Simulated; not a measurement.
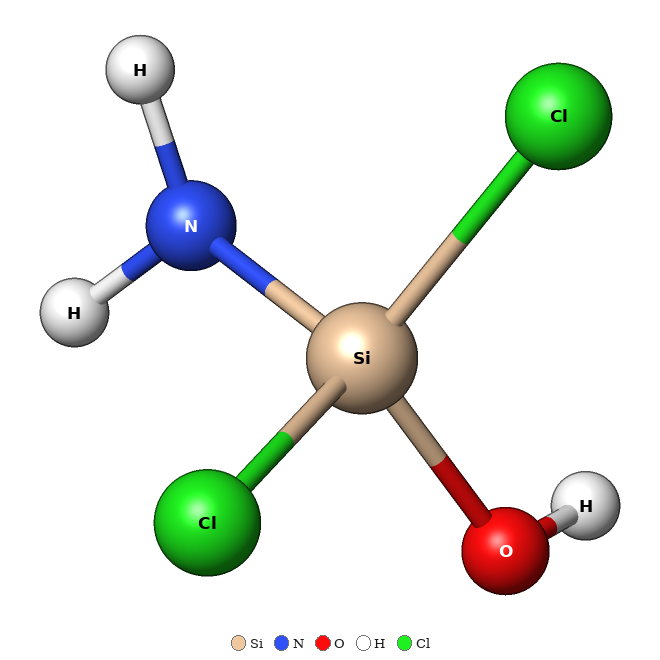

Sticks follow a distance rule. Harmonic vibrations computed with RKS PBE0-D4/def2-TZVP at a stationary point of the same level.

Question: Is this a minimum or a saddle point?

Answer: A minimum: no imaginary frequency, and the lowest mode lies at 146 cm⁻¹.

Question: List the wavenumbers.

Answer: 18 modes: 146, 188, 223, 262, 277, 291, 380, 433, 502, 586, 821, 861, 902, 979, 1576, 3602, 3699, 3905 cm⁻¹.

Cost: the PBE0-D4/def2-TZVP vibrational analysis behind this (8 atoms in its input) took 1.7 min of wall time on 4 threads of virtual AMD Turin. The host was shared with other jobs. The program was a development build.
